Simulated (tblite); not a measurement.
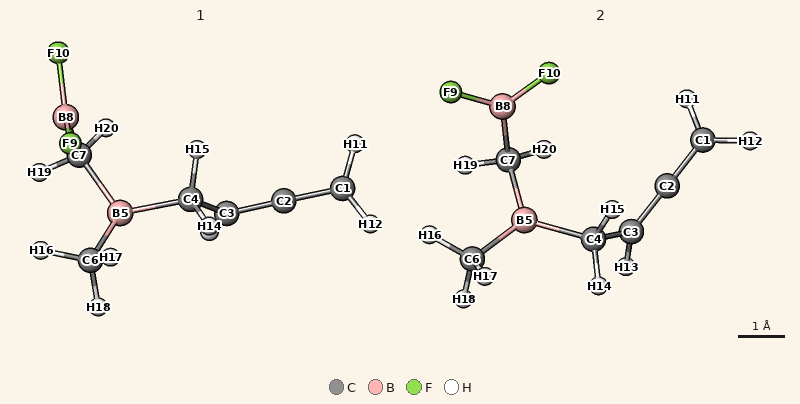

Two geometries of C$_{6}$H$_{10}$B$_{2}$F$_{2}$, drawn at one scale. One is the start of a relaxation, the other its converged end. The picture is a ball-and-stick view, seen at a tilt.

Theory: tblite 0.8.0, GFN2-xTB geometry optimisation, gas phase. 

### Which one is relaxed?

Structure 2 is the relaxed one. After 239 geometry steps the energy has fallen by 147.8 kJ/mol. F10 moves most after the best rigid fit: 2.06 Å. Largest moves by element: F 2.06 Å, H 1.91 Å, C 1.40 Å, B 0.90 Å. Some distances before and after: B8–F9 1.446 → 1.322 Å, B8–F10 1.434 → 1.321 Å, C4–H14 1.128 → 1.092 Å, C3–C4 1.477 → 1.508 Å. Among the angles between lasting bonds that change: H11–C1–H12 129.2° → 116.2°, C4–C3–H13 125.7° → 115.6°, C2–C3–C4 116.5° → 124.5°. Groups turn about C3–C4 by about 75°, C7–B8 by about 65°.

Cost: the GFN2-xTB geometry optimisation behind this (20 atoms in its input) took 1.9 s of wall time on one thread of Arm Neoverse V1, with a peak memory of 0.18 GiB. The host was shared with other jobs, which can slow a run.
